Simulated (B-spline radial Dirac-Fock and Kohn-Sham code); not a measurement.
Neutral thorium, O4 (5d3/2) edge at 92.5 eV. Computed with a B-spline radial atomic code: first Born approximation, a Dirac–Hartree–Slater potential with a Latter tail, continuum alone (no white lines).

What should this plot look like? The generalised oscillator strength of one subshell against momentum transfer and energy above the edge (a Bethe surface; one row an energy, not to scale).

At 80 eV above the edge the optical limit (small q) is 2.90 keV⁻¹; the strength rises to 20.8 keV⁻¹ at q ≈ 1.9 bohr⁻¹ and has dropped to half near q ≈ 3.4 bohr⁻¹. At 20 eV above the edge the optical limit is 18.4 keV⁻¹.

The computed plot:

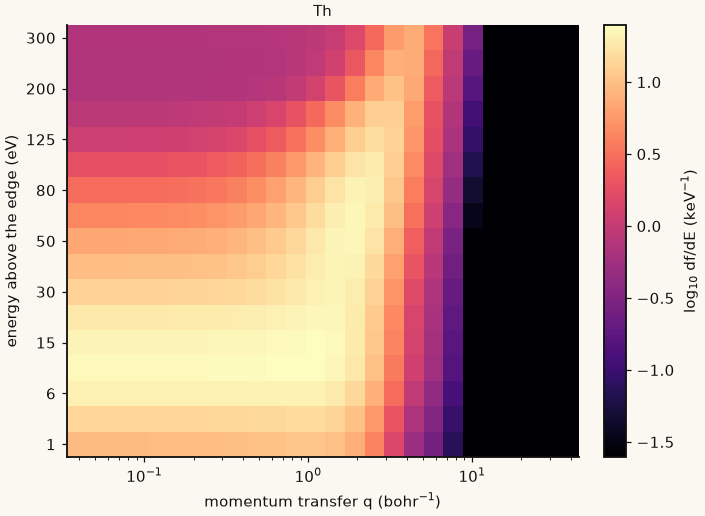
